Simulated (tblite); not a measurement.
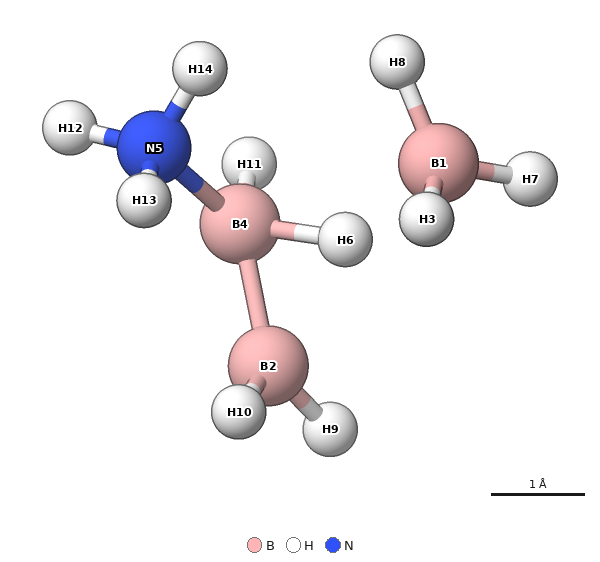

The structure as given in the input (ball-and-stick view, seen at a tilt; atoms are numbered from 1 in the order of the input).

## B$_{3}$NH$_{10}$: relaxed scan

B$_{3}$NH$_{10}$ (B3H7(NH3)), computed with GFN2-xTB relaxed scan under a harmonic restraint, gas phase (tblite 0.8.0).

The input:
```
{"job": {"xc": "GFN2-xTB", "basis": "xTB", "coordinate": [["d", [5, 0], 1], ["d", [5, 1], -1]], "kind": "drive"}, "charge": 0, "multiplicity": 1}
B      1.735469     0.545462     0.228059
B     -1.020746     0.807097    -1.157838
H      2.075352     0.081018    -0.798953
B     -0.947779     0.202696     0.319887
N     -0.685245    -1.396444     0.465752
H      0.175406     0.708359    -0.070322
H      2.006110     1.669811     0.427650
H      1.767683    -0.182849     1.160032
H     -1.192592     1.949280    -1.382945
H     -0.767311     0.154850    -2.112969
H     -1.284619     0.619407     1.372536
H     -1.510158    -1.878842     0.809417
H     -0.423185    -1.758183    -0.446878
H      0.094103    -1.520992     1.109267
```

The first line tells a small driver script what to run in tblite; the rest is the geometry in Å.

Launch command:
```bash
OMP_NUM_THREADS=1 python <driver script> task.json out
```

What the program printed:
```
point  coordinate     E/eV
  0      0.078     -317.37853
  1      0.202     -317.31515
  2      0.328     -317.25805
  3      0.453     -317.18943
  4      0.579     -317.12057
  5      0.727     -317.19059
  6      0.854     -317.18158
  7      0.981     -317.17385
```

Summary:

- outcome: converged
- hardware: 1 CPU thread, shared host
- wall time: 0.92 s
- peak memory: 0.18 GiB

Hardware used: one thread of Arm Neoverse V1. The machine was shared with other jobs.
